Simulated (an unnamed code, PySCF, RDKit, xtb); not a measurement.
# CH8N3Ta: ranking a sample of isomers

A sample of isomers of CH8N3Ta is drawn. Aim: find which of them has the lowest free energy at 298.15 K, then its properties. The sample is small against all isomers, and the most stable one of this formula need not be in it. One structure proposed beforehand is put among the starts (marked given), to see whether the search confirms or beats it.

The funnel: GFN2-xTB relaxations, single points with a density functional, relaxations at PBE0-D4/def2-SVP, harmonic vibrations (at GFN2-xTB), and a last energy at a higher level. All values are calculated.

1 further run of the same task is left out (set aside as unsound or not needed).

## 1. Drawing up candidates

Isomers were drawn by moving bonds and hydrogen atoms under normal valences; this is a sample, not all of them. O–O, O–halogen and N–halogen bonds and N–N–N chains are not drawn. That gives 1 candidate.

| label | SMILES | spin |
| --- | --- | --- |
| c103 | [CH3][Ta](=[NH])([NH2])[NH2] | singlet |

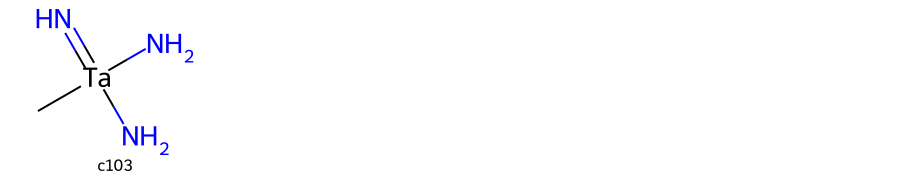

Structural formulas of the candidates.

Candidates are built by distance geometry, with a force field where one applies, in up to four conformers (letters a to d). 6 more come from a given structure, shaken or with two atoms exchanged.

## 2. Cheap relaxation of all starts

All 8 starts are relaxed the same way. One of them, c361 (given structure shaken), in full:

start.xyz

```xyz
13
c361
C     -1.480843     0.213377    -1.006938
N     -0.320984    -1.124661     1.831061
N      1.145828    -1.457031    -0.979489
N      1.398919     1.399056     1.064294
Ta     0.388959    -0.372253     0.526239
H     -0.946207     1.515457    -0.629507
H     -1.047477     0.437117    -1.870724
H     -2.349287     0.518142    -1.067455
H     -1.663555    -1.068883     3.218691
H      1.595597    -0.580752    -1.040051
H      1.602549    -1.711751    -1.970889
H      0.719079     2.474592     1.184960
H      1.941640     1.549919     0.840520
```

The run is started by

```sh
$ xtb start.xyz --gfn 2 --opt
```

Output, shortened:

```text
* xtb version 6.7.1
[...]
          :  # basis functions                  34          :
[...]
          :  # electrons                        32          :
[...]
          :  Hamiltonian                  GFN2-xTB          :
[...]
          :  net charge                          0          :
          :  unpaired electrons                  0          :
[...]
   *** convergence criteria satisfied after 19 iterations ***
[...]
   *** GEOMETRY OPTIMIZATION CONVERGED AFTER 36 ITERATIONS ***
[...]
   *** convergence criteria satisfied after 3 iterations ***
[...]
         ::                     SUMMARY                     ::
         :::::::::::::::::::::::::::::::::::::::::::::::::::::
         :: total energy             -16.818196534973 Eh    ::
         :: gradient norm              0.000517759875 Eh/a0 ::
         :: HOMO-LUMO gap              2.961570706866 eV    ::
         ::.................................................::
         :: SCC energy               -17.002378573041 Eh    ::
         :: -> isotropic ES            0.060204322292 Eh    ::
         :: -> anisotropic ES          0.006563440792 Eh    ::
         :: -> anisotropic XC          0.003064485920 Eh    ::
         :: -> dispersion             -0.007030576805 Eh    ::
         :: repulsion energy           0.184182038068 Eh    ::
         :: add. restraining           0.000000000000 Eh    ::
         :: total charge              -0.000000000000 e     ::
         :::::::::::::::::::::::::::::::::::::::::::::::::::::
[...]
        16        2.0000           -0.3534925              -9.6190 (HOMO)
        17                         -0.2446568              -6.6575 (LUMO)
[...]
     #   Z          covCN         q      C6AA      α(0)
     1   6 C        3.576    -0.189    25.098     7.281
     2   7 N        1.631    -0.438    32.080     8.347
     3   7 N        2.489    -0.462    32.229     8.431
     4   7 N        2.489    -0.462    32.228     8.431
     5  73 Ta       3.130     0.622   298.260    36.841
     6   1 H        0.925     0.041     2.431     2.438
     7   1 H        0.925     0.040     2.453     2.449
     8   1 H        0.925     0.058     2.225     2.333
     9   1 H        0.861     0.191     1.155     1.683
    10   1 H        0.866     0.142     1.452     1.887
    11   1 H        0.862     0.157     1.353     1.822
    12   1 H        0.862     0.157     1.353     1.822
    13   1 H        0.866     0.143     1.450     1.886
[...]
     #   Z sym  total        # sym  WBO       # sym  WBO       # sym  WBO
 ---------------------------------------------------------------------------
     1   6 C    3.971 --     6 H    0.962     7 H    0.962     8 H    0.960
                             5 Ta   0.892
     2   7 N    3.370 --     5 Ta   2.299     9 H    0.889
     3   7 N    3.177 --     5 Ta   1.116    11 H    0.940    10 H    0.938
     4   7 N    3.177 --     5 Ta   1.117    12 H    0.940    13 H    0.937
     5  73 Ta   5.741 --     2 N    2.299     4 N    1.117     3 N    1.116
                             1 C    0.892
     6   1 H    0.998 --     1 C    0.962
     7   1 H    0.998 --     1 C    0.962
     8   1 H    0.997 --     1 C    0.960
     9   1 H    0.964 --     2 N    0.889
    10   1 H    0.980 --     3 N    0.938
    11   1 H    0.975 --     3 N    0.940
[...]
molecular dipole:
                 x           y           z       tot (Debye)
 q only:        0.146       0.105      -0.141
   full:        1.153       0.760      -1.027       4.375
molecular quadrupole (traceless):
[...]
          | TOTAL ENERGY              -16.818196534973 Eh   |
          | GRADIENT NORM               0.000517759875 Eh/α |
          | HOMO-LUMO GAP               2.961570706866 eV   |
           -------------------------------------------------
[...]
```

## 3. What the search left

8 of the 8 relaxations converged; 3 ended on a minimum already found. 5 distinct structures remain:

| label | start | SMILES after | spin | energy (kcal/mol) | note |
| --- | --- | --- | --- | --- | --- |
| c209 | altered | [CH3][N]1[NH2][TaH]1[NH2] ‡ | singlet | 0.0 |  |
| c103b | drawn | [CH3][Ta](=[NH])([NH2])[NH2] | singlet | 15.1 |  |
| c361 | altered | [CH3][Ta](=[NH])([NH2])[NH2] | singlet | 15.4 |  |
| c416 | altered | [CH3][N]1[NH][TaH2]1[NH2] ‡ | singlet | 20.8 |  |
| c273 | altered | [CH2][Ta]([NH])[NH2].[NH3] ‡ | singlet | 56.4 | loosely bound |

‡ marks the bonded skeleton alone, with all bonds drawn single: no Lewis structure was assigned that passes a check against the bond lengths.

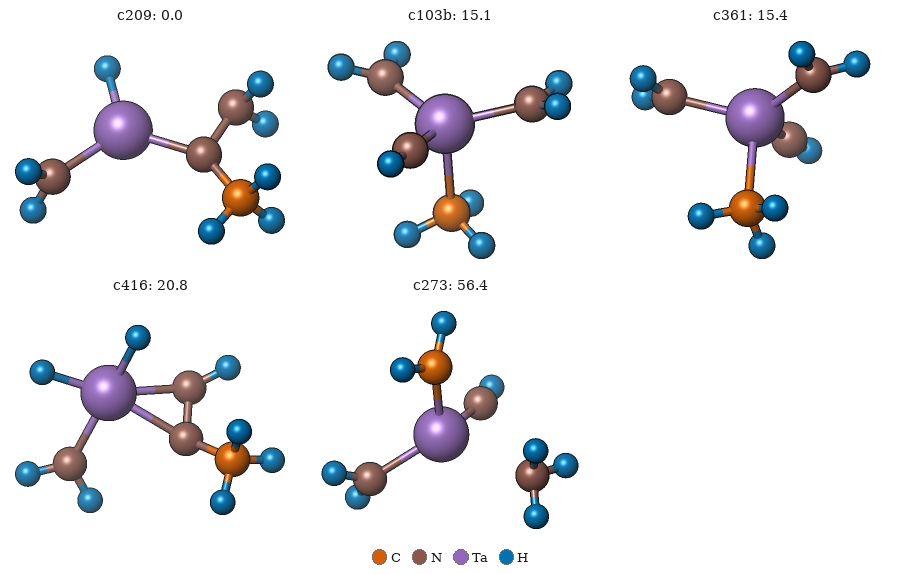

The 5 lowest minima that did not fall apart, with their GFN2-xTB energies in kcal/mol.

## 4. Second filter: single points

A choice of the minima (the low ones first, few conformers of a pattern, up to a cap) and the lowest that fell apart get a single point at r2SCAN-D4/def2-SVP on the tight-binding geometry. The lowest singlets are also tried as triplets at the same geometry (label ending in t). The first, c361:

input.yaml

```yaml
crystal:
  periodic: [false, false, false]
  atoms:
    - {symbol: C, position_ang: [-1.345325, 0.701712, -0.959422]}
    - {symbol: N, position_ang: [-0.540614, -0.973127, 1.603321]}
    - {symbol: "N", position_ang: [1.281213, -1.330587, -0.886293]}
    - {symbol: N, position_ang: [1.101273, 1.612221, 1.096444]}
    - {symbol: Ta, position_ang: [0.366926, -0.074250, 0.349365]}
    - {symbol: H, position_ang: [-1.369651, 1.791114, -0.934461]}
    - {symbol: H, position_ang: [-1.187028, 0.388702, -1.991805]}
    - {symbol: H, position_ang: [-2.320275, 0.337182, -0.644024]}
    - {symbol: H, position_ang: [-1.024779, -1.489666, 2.327204]}
    - {symbol: H, position_ang: [1.940246, -1.028910, -1.600852]}
    - {symbol: H, position_ang: [1.302876, -2.344613, -0.882088]}
    - {symbol: H, position_ang: [1.038806, 1.985591, 2.037689]}
    - {symbol: H, position_ang: [1.740550, 2.216960, 0.585634]}
basis:
  gaussian:
    orbitals: def2-SVP
hamiltonian:
  xc: {name: r2SCAN}
  dispersion: d4
output: {orbitals: {seedname: orbitals}}
scf:
  lower_state_search: off
```

The run is started by

```sh
$ dft run input.yaml --threads 2 --pin off --max-ram 6090MiB --events-out events.jsonl --progress --plain --runs-dir runs
```

Output, shortened:

```text
Warning: RAYON_NUM_THREADS=2 ignored (pool sized by the plan → 2); use --threads N
Functional definition: r2SCAN
  name "r2SCAN"
[...]
1442 factors; their error is unknown
[...]
mean field -7184.99323844 eV, -264.0436313495 hartree, gradient 9.9e-6 eV, S^2 0.000000; 0 other end points of the search recorded, 0 dependent functions left out
reference -7184.99325982 eV, -264.0436321350 hartree; 24, 24 occupied and 104, 104 virtual orbitals, 1442 factors
Total energy: -7185.06334983 eV, -264.0462078955 hartree
Checks for a lower state left out: stability, starts, cluster_reference, orbital_swaps, neighbouring_geometries, increment
```

Wall time 3.3 s (2 threads of Oxide Virtual Turin-like (Zen 5), shared host); peak memory 0.17 GiB.

Relative energies in kcal/mol, each column from its lowest structure that stays in one piece:

| label | SMILES | spin | GFN2-xTB | r2SCAN-D4/def2-SVP |
| --- | --- | --- | --- | --- |
| c103b | [CH3][Ta](=[NH])([NH2])[NH2] | singlet | 15.1 | 0.0 |
| c361 | [CH3][Ta](=[NH])([NH2])[NH2] | singlet | 15.4 | 1.7 |
| c209t | [CH3][N]1[NH2][TaH]1[NH2] ‡ | triplet | – | 96.9 |
| c209 | [CH3][N]1[NH2][TaH]1[NH2] ‡ | singlet | 0.0 | 105.0 |
| c103bt | [CH3][Ta](=[NH])([NH2])[NH2] | triplet | – | 112.9 |
| c416 | [CH3][N]1[NH][TaH2]1[NH2] ‡ | singlet | 20.8 | 134.7 |

‡ marks the bonded skeleton alone, with all bonds drawn single: no Lewis structure was assigned that passes a check against the bond lengths.

## 5. Refinement at PBE0-D4/def2-SVP

3 candidates are relaxed at PBE0-D4/def2-SVP (chosen among the lowest in one piece, with other spins of them). The first, c361:

input.yaml, as its differences from that of step 4:

```diff
@@ -19,7 +19,11 @@
     orbitals: def2-SVP
+magnetization:
+  spin_polarized: false
+  initial_magnetization: 0
 hamiltonian:
-  xc: {name: r2SCAN}
+  xc: pbe0
   dispersion: d4
-output: {orbitals: {seedname: orbitals}}
 scf:
   lower_state_search: off
+relax:
+  f_tol: 0.006
```

The run is started by

```sh
$ dft run input.yaml --threads 2 --pin off --max-ram 6090MiB --events-out events.jsonl --progress --plain --runs-dir runs
```

Output, shortened:

```text
Warning: RAYON_NUM_THREADS=2 ignored (pool sized by the plan → 2); use --threads N
[...]
Functional definition: PBE0
  name "PBE0"
[...]
1427 factors; integrals over basis functions are off by at most 4.1e-4 eV
[...]
mean field -7180.39603855 eV, -263.8746873694 hartree, gradient 3.7e-6 eV, S^2 0.000000; 0 other end points of the search recorded, 0 dependent functions left out
[...]
reference -7180.39608698 eV, -263.8746891492 hartree; 24, 24 occupied and 104, 104 virtual orbitals, 1427 factors
relax step   1: F+E_penalty+E_count = -7180.62703370 eV  Δ(F+E_penalty+E_count) = +0.000e0 eV  max|allowed force component| = 2.650e0 eV/Å  Δτ_max = 0.0000 Å  (17 SCF iters, accepted)
[...]
relax step   5: F+E_penalty+E_count = -7180.82828113 eV  Δ(F+E_penalty+E_count) = -6.361e-3 eV  max|allowed force component| = 3.383e-1 eV/Å  Δτ_max = 0.1592 Å  (20 SCF iters, accepted)
[...]
Atom 4 at     0.225063    -0.031437     0.290095 Å, force    -0.002719     0.000806    -0.000612 eV/Å
Atom 5 at    -2.035482     1.420519    -0.418359 Å, force     0.000246    -0.001066    -0.000005 eV/Å
Atom 6 at    -0.989376     1.246275    -1.851317 Å, force     0.000459     0.000983    -0.000573 eV/Å
Atom 7 at    -2.028448    -0.106774    -1.333963 Å, force     0.000658     0.000127     0.000054 eV/Å
Atom 8 at    -1.043984    -1.316937     2.402098 Å, force    -0.000982     0.000116     0.000117 eV/Å
Atom 9 at     1.885605    -1.107079    -1.543982 Å, force    -0.000063     0.001645    -0.000076 eV/Å
Atom 10 at     1.306947    -2.358938    -0.632076 Å, force    -0.000346    -0.001310    -0.000350 eV/Å
Atom 11 at     1.270573     1.881804     1.928155 Å, force    -0.000291     0.000606     0.000685 eV/Å
Atom 12 at     1.860785     2.111463     0.400966 Å, force    -0.000390    -0.000577    -0.002029 eV/Å
Dipole moment:     0.465957     0.082756    -0.130977 e Å
Checks for a lower state left out: stability, starts, cluster_reference, orbital_swaps, neighbouring_geometries, increment
```

Wall time 64 s (2 threads of Oxide Virtual Turin-like (Zen 5), shared host); peak memory 0.3 GiB.

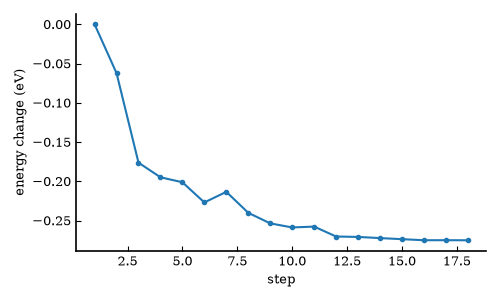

Energy along the run, all evaluated steps.

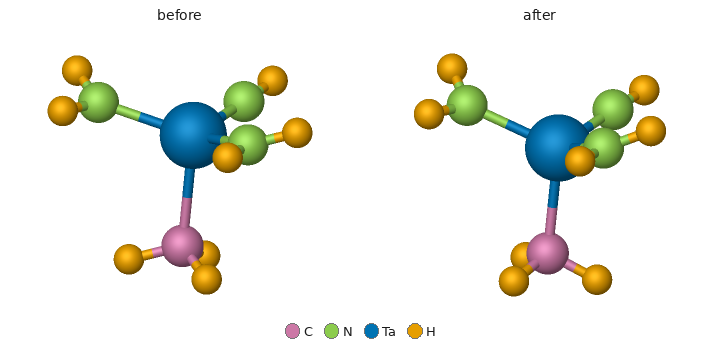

Before and after, at one scale.

After the run. Bond lengths: C1–Ta5 2.179 Å, N2–Ta5 1.769 Å, N3–Ta5 1.992 Å, N4–Ta5 1.992 Å, C1–H6 1.103 Å, C1–H7 1.106 Å, C1–H8 1.103 Å, N2–H9 1.011 Å, N3–H10 1.019 Å, N3–H11 1.016 Å, N4–H12 1.016 Å, N4–H13 1.019 Å. Some angles: C1–Ta5–N2 106.1°, C1–Ta5–N3 107.2°, C1–Ta5–N4 107.2°, N2–Ta5–N3 109.3°, N2–Ta5–N4 109.3°, N3–Ta5–N4 117.1°, Ta5–C1–H6 111.4°, Ta5–C1–H7 110.9°, Ta5–C1–H8 111.5°, Ta5–N2–H9 177.0°.

## 6. After refinement

| label | spin | r2SCAN-D4/def2-SVP (kcal/mol) | PBE0-D4/def2-SVP, relaxed (kcal/mol) | time | note |
| --- | --- | --- | --- | --- | --- |
| c103b | singlet | 0.0 | 0.0 | 30 s | same minimum as c361 |
| c361 | singlet | 1.7 | 0.0 | 64 s |  |
| c209t | triplet | 96.9 | 90.4 | 80 s |  |

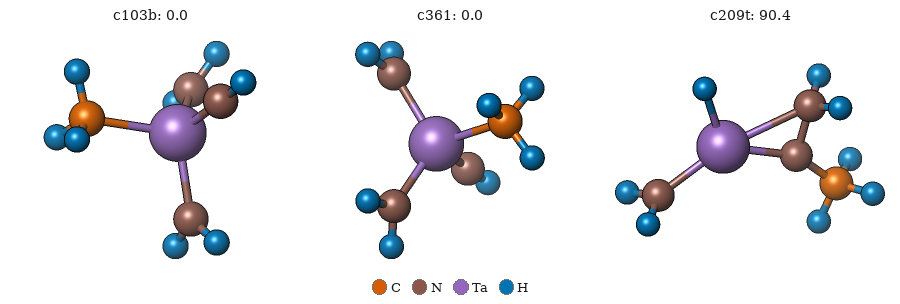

The relaxed structures, with energies at PBE0-D4/def2-SVP in kcal/mol.

## 7. Harmonic analysis of the finalists

The lowest few in one piece go on as finalists. In this search the thermal terms come from GFN2-xTB at its own nearest minimum. The first, c361:

start.xyz

```xyz
13
c361
C     -1.390028     0.714590    -0.967544
N     -0.552399    -0.857071     1.647214
N      1.249534    -1.356790    -0.788630
N      1.225430     1.552704     0.968055
Ta     0.225063    -0.031437     0.290095
H     -2.035482     1.420519    -0.418359
H     -0.989376     1.246275    -1.851317
H     -2.028448    -0.106774    -1.333963
H     -1.043984    -1.316937     2.402098
H      1.885605    -1.107079    -1.543982
H      1.306947    -2.358938    -0.632076
H      1.270573     1.881804     1.928155
H      1.860785     2.111463     0.400966
```

The run is started by

```sh
$ xtb start.xyz --gfn 2 --ohess tight
```

Output, shortened:

```text
* xtb version 6.7.1
[...]
          :  # basis functions                  34          :
[...]
          :  # electrons                        32          :
[...]
          :  Hamiltonian                  GFN2-xTB          :
[...]
          :  net charge                          0          :
          :  unpaired electrons                  0          :
[...]
   *** convergence criteria satisfied after 16 iterations ***
[...]
   *** GEOMETRY OPTIMIZATION CONVERGED AFTER 11 ITERATIONS ***
[...]
   *** convergence criteria satisfied after 3 iterations ***
[...]
         ::                     SUMMARY                     ::
         :::::::::::::::::::::::::::::::::::::::::::::::::::::
         :: total energy             -16.818683660137 Eh    ::
         :: gradient norm              0.000234648054 Eh/a0 ::
         :: HOMO-LUMO gap              2.953391852324 eV    ::
         ::.................................................::
         :: SCC energy               -17.003099179857 Eh    ::
         :: -> isotropic ES            0.060065692954 Eh    ::
         :: -> anisotropic ES          0.006684258120 Eh    ::
         :: -> anisotropic XC          0.003022642166 Eh    ::
         :: -> dispersion             -0.007046716111 Eh    ::
         :: repulsion energy           0.184415519720 Eh    ::
         :: add. restraining           0.000000000000 Eh    ::
         :: total charge               0.000000000000 e     ::
         :::::::::::::::::::::::::::::::::::::::::::::::::::::
[...]
        16        2.0000           -0.3531770              -9.6104 (HOMO)
        17                         -0.2446418              -6.6570 (LUMO)
[...]
molecular dipole:
                 x           y           z       tot (Debye)
 q only:        0.142       0.093      -0.153
   full:        1.160       0.664      -1.085       4.375
molecular quadrupole (traceless):
[...]
          | TOTAL ENERGY              -16.818683660135 Eh   |
          | TOTAL ENTHALPY            -16.713493003026 Eh   |
          | TOTAL FREE ENERGY         -16.760412522659 Eh   |
          | GRADIENT NORM               0.000234633639 Eh/α |
[...]
```

## 8. Thermal terms of the finalists

As xtb prints them, at 298.15 K, with its own treatment of low modes:

| label | SMILES | spin | lowest mode (cm⁻¹) | zero-point (kcal/mol) | G − E (kcal/mol) |
| --- | --- | --- | --- | --- | --- |
| c361 | [CH3][Ta](=[NH])([NH2])[NH2] | singlet | 70 | 58.9 | 36.6 |
| c209t | [CH3][N]1[NH2][TaH]1[NH2] ‡ | triplet | 72 | 59.9 | 38.1 |

‡ marks the bonded skeleton alone, with all bonds drawn single: no Lewis structure was assigned that passes a check against the bond lengths.

## 9. The final energy

Single points at CCSD(T)/def2-SVP + MP2/def2-TZVPP - MP2/def2-SVP on the refined geometries decide the order.

c361, CCSD(T)/def2-SVP:

input.yaml

```yaml
crystal:
  periodic: [false, false, false]
  atoms:
    - symbol: C
      position_ang: [-1.390028, 0.714590, -0.967544]
    - symbol: "N"
      position_ang: [-0.552399, -0.857071, 1.647214]
    - symbol: N
      position_ang: [1.249534, -1.356790, -0.788630]
    - symbol: "N"
      position_ang: [1.225430, 1.552704, 0.968055]
    - symbol: Ta
      position_ang: [0.225063, -0.031437, 0.290095]
    - symbol: H
      position_ang: [-2.035482, 1.420519, -0.418359]
    - symbol: H
      position_ang: [-0.989376, 1.246275, -1.851317]
    - symbol: H
      position_ang: [-2.028448, -0.106774, -1.333963]
    - symbol: H
      position_ang: [-1.043984, -1.316937, 2.402098]
    - symbol: H
      position_ang: [1.885605, -1.107079, -1.543982]
    - symbol: H
      position_ang: [1.306947, -2.358938, -0.632076]
    - symbol: H
      position_ang: [1.270573, 1.881804, 1.928155]
    - symbol: H
      position_ang: [1.860785, 2.111463, 0.400966]
basis:
  gaussian:
    orbitals: def2-SVP
correlation:
  method: ccsd_t
  frozen_orbitals: {H: 0, Ta: 0, "N": 1, C: 1}
```

The run is started by

```sh
$ dft run input.yaml --threads 2 --pin off --max-ram 6090MiB --events-out events.jsonl --progress --plain --runs-dir runs
```

Output, shortened:

```text
Warning: RAYON_NUM_THREADS=2 ignored (pool sized by the plan → 2); use --threads N
Functional definition: HF
  name "HF"
[...]
1310 factors; integrals over basis functions are off by at most 1.3e-3 eV
[...]
mean field -7134.34494054 eV, -262.1823407322 hartree, gradient 1.8e-6 eV, S^2 0.000000; 0 other end points of the search recorded, 0 dependent functions left out
4 core orbitals not correlated: weight in the atoms' cores, before any rotation towards them, 1.000 or more for the frozen orbitals, at most 0.000 for the correlated occupied ones
reference -7134.34494054 eV, -262.1823407322 hartree; 20, 20 occupied and 104, 104 virtual orbitals, 1310 factors
second order -26.46445132 eV of doubles, -0.00000000 eV of singles
cycle   1  -25.83581638 eV  change    6.3e-1 eV  update   1.9e-1
[...]
cycle  10  -26.96610655 eV  change    4.1e-5 eV  update   2.4e-5
perturbative correction -1.07866024 eV, -0.0396400328 hartree
Total energy: -7162.38970733 eV, -263.2129669023 hartree
```

Wall time 33 s (2 threads of Oxide Virtual Turin-like (Zen 5), shared host); peak memory 1 GiB.

## 10. c361 at MP2/def2-TZVPP

input.yaml, as its differences from that of step 9:

```diff
@@ -5,3 +5,3 @@
       position_ang: [-1.390028, 0.714590, -0.967544]
-    - symbol: "N"
+    - symbol: N
       position_ang: [-0.552399, -0.857071, 1.647214]
@@ -9,3 +9,3 @@
       position_ang: [1.249534, -1.356790, -0.788630]
-    - symbol: "N"
+    - symbol: N
       position_ang: [1.225430, 1.552704, 0.968055]
@@ -30,6 +30,4 @@
 basis:
-  gaussian:
-    orbitals: def2-SVP
-correlation:
-  method: ccsd_t
-  frozen_orbitals: {H: 0, Ta: 0, "N": 1, C: 1}
+  gaussian: {orbitals: def2-TZVPP}
+total_charge: 0
+correlation: {method: mp2, frozen_orbitals: {H: 0, Ta: 0, "N": 1, C: 1}}
```

The run is started by

```sh
$ dft run input.yaml --threads 2 --pin off --max-ram 6090MiB --events-out events.jsonl --progress --plain --runs-dir runs
```

Output:

```text
Warning: RAYON_NUM_THREADS=2 ignored (pool sized by the plan → 2); use --threads N
[... 2 set-up lines as earlier in the session ...]
  exchange = exact_x
  correlation = 0
1744 factors; integrals over basis functions are off by at most 1.0e-3 eV
mean field evaluation 1: about -7131.8597 eV, gradient 7.0e1 eV
mean field evaluation 2: about -7132.0024 eV, gradient 7.0e1 eV
mean field evaluation 4: about -7141.4424 eV, gradient 1.1e1 eV
mean field evaluation 8: about -7141.7698 eV, gradient 8.4e-1 eV
mean field -7141.77220217 eV, -262.4552875626 hartree, gradient 8.5e-6 eV, S^2 0.000000; 0 other end points of the search recorded, 0 dependent functions left out
4 core orbitals not correlated: weight in the atoms' cores, before any rotation towards them, 1.000 or more for the frozen orbitals, at most 0.000 for the correlated occupied ones
reference -7141.77220217 eV, -262.4552875626 hartree; 20, 20 occupied and 268, 268 virtual orbitals, 1744 factors
second order -33.98381610 eV of doubles, -0.00000000 eV of singles
Total energy: -7175.75601827 eV, -263.7041697693 hartree
```

It took 11 s on 2 threads of Oxide Virtual Turin-like (Zen 5), shared host; peak memory 0.81 GiB.

(Part 1 of 2 ends here.)
